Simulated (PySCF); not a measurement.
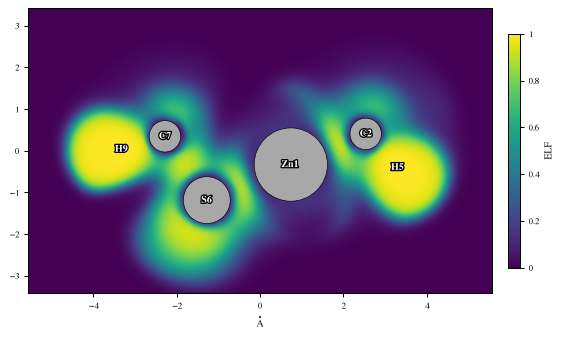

The picture shows: C₂H₆SZn (SMILES C[S][Zn][CH3]). Electron localisation function on the plane of atoms Zn1, S6 and C7. Grey discs cover the atomic cores.

Geometry: PBE0-D3(BJ)/def2-SVP.

All numbers below come from PBE0/def2-SVPD, SCF density, gas phase (PySCF 2.14.0).

```xyz
10

Zn    0.3359   -0.7648    0.3559
C     0.3455   -0.7976    2.2951
H    -0.6744   -0.7026    2.7000
H     0.9519    0.0257    2.7045
H     0.7687   -1.7444    2.6670
S     0.3392   -0.7485   -1.8317
C    -0.3745    0.9065   -2.1483
H    -1.3944    1.0056   -1.7497
H    -0.4265    1.0273   -3.2395
H     0.2532    1.7160   -1.7490
```

> Describe what can be read from this map.

The section cuts through Zn, C, H and S sites.
C–S (1.83 Å): the ELF peaks at about 0.90 between the atoms; localised, covalent bonding.
C–Zn (1.94 Å): the ELF peaks at about 0.90 in the valence shell of C, 0.6 Å from its nucleus, and is about 0.45 at the midpoint.
Zn–S (2.19 Å): the ELF peaks at about 0.85 in the valence shell of S, 0.9 Å from its nucleus, and is about 0.60 at the midpoint.
C–H (1.10 Å): the ELF climbs to about 1 towards the hydrogen, as it does in any bond to H (a covalent bond by its length).
The ELF also peaks beside S6, away from the bonds: lone-pair regions.

Time and hardware: the TDDFT PBE0/def2-SVPD run behind this (10 atoms in its input) needed 20 s on one thread of Intel Xeon 6975P-C, with a peak memory of 0.74 GiB. The host was shared with other jobs.
